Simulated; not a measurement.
# The potential across five layers of 1T-CdF₂

Five layers of 1T-CdF₂ between vacuum on both sides (PBE-D3(BJ), 18 × 18 k-points in the plane). The curve is the electrostatic potential energy of an electron, averaged over planes parallel to the surface; zero is the valence edge.

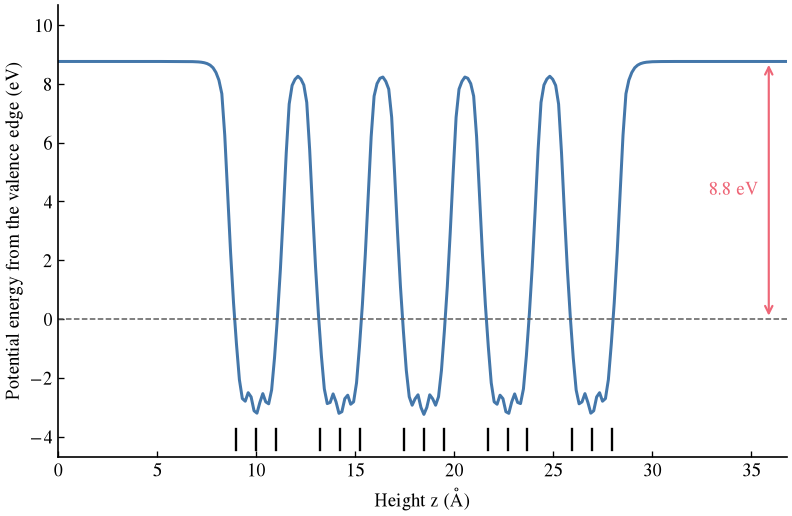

Away from the layers the potential is flat, and its height above the valence edge is the ionisation energy: 8.8 eV on both faces. The ticks at the foot mark the 15 atomic layers, 19.0 Å from the first to the last. Near the atoms the curve depends on how their cores are smoothed; only its flat parts count here. PBE puts the valence edge too high as a rule, so measured ionisation energies tend to be larger. The sheet is a model: the run doesn't tell whether it can be made.

Values given without a source come from calculations.

Run time: 2.4 min on 4 threads of Arm Neoverse V1, shared host (SCF, bands and DOS, PBE-D3(BJ), CdF2, 15 atoms, k-mesh 18×18×1, cutoff 420 eV).
